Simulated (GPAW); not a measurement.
# Polarising Ga2SSe monolayer with a field along the normal

The dipole of the cell at several fields, atoms fixed. What does the strongest field give, and what length does the slope stand for?

How it was computed: GPAW 26.7.0, plane waves (400 eV), PAW setups, PBE, 9×9 mesh, a dipole layer in the vacuum; geometry relaxed without an applied field with GPAW. The cell's area is 12.07 Å², and e/ε0 = 180.95 V Å.

What came out, but for one run:

| field (V/Å) | dipole (e Å) |
| --- | --- |
| −0.2 | −0.1063 |
| −0.1 | −0.0625 |
| −0.05 | −0.0406 |
| 0.05 | 0.0032 |
| 0.1 | 0.0251 |
| 0.2 | 0.0690 |
| 0.3 | ? |

To predict: What is the dipole at 0.3 V/Å?

A: A line through the 6 points has the slope α = 0.438 e Å per V/Å and the intercept p₀ = −0.0187 e Å (r.m.s. residual 2.7e−05). At 0.3 V/Å it gives p = −0.0187 + 0.438 × 0.3 = 0.1128 e Å; the run gives 0.1129 e Å, so the response stays linear to 0.1 % of the induced part. Dividing by ε0 and the area: α/(ε0 A) = 0.438 × 180.95 / 12.07 = 6.57 Å, against 4.75 Å between the outer nuclei. For a gapped layer this length is t(1 − 1/ε), so it fixes ε only once a thickness t is chosen.

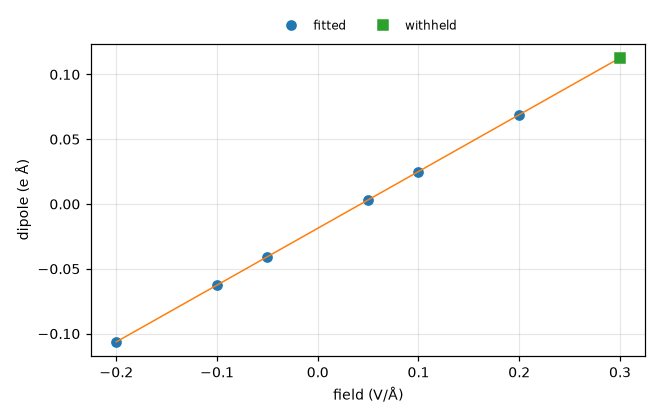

The line and the withheld run.

Caveats: This is the electronic response alone; ions that move would add to it in polar layers. No run was spin-polarised, so magnetic states weren't tested. Layers with unlike faces were relaxed with their cell in a fully periodic cell without the dipole layer, so their atoms felt a small spurious field.

Measured cost of this study's runs, whether or not they are used above (GPAW, PBE, Ga2SeS, 4 atoms, k-mesh 9×9), all on 1 thread of Arm Neoverse V2, shared host:

| run | cutoff | runs | wall time |
| --- | --- | --- | --- |
| relaxation | 600 eV | 1 | 6 min |
| whole script | 400 eV | 8 | 17 to 53 s each |
